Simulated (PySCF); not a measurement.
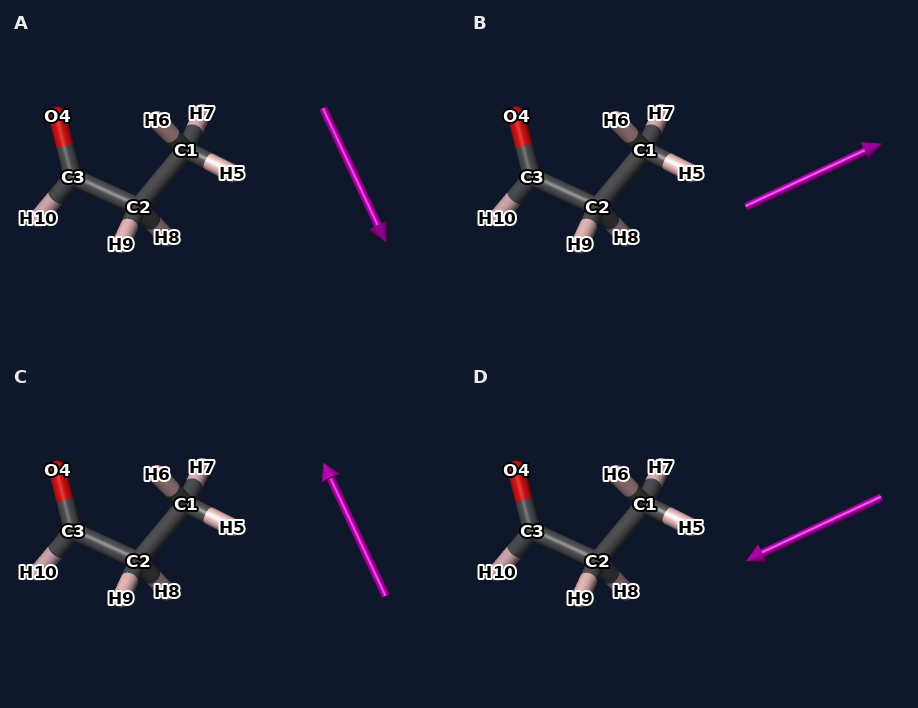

The same molecule four times, each with an arrow. The computed structure is the end point of a GFN2-xTB optimisation. No frequency run is at hand to confirm it as a minimum. Properties computed with CAM-B3LYP/def2-SVPD, gas phase (PySCF 2.14.0).

Question: Which arrow points along the dipole moment, from the negative to the positive end?

Answer: A. The dipole moment is 2.85 D; it points from the side of O4 to the side of H8, H9 (the outermost atoms at the two ends).

The TDDFT CAM-B3LYP/def2-SVPD run behind this (10 atoms in its input) needed 10 s on one thread (processor not recorded).
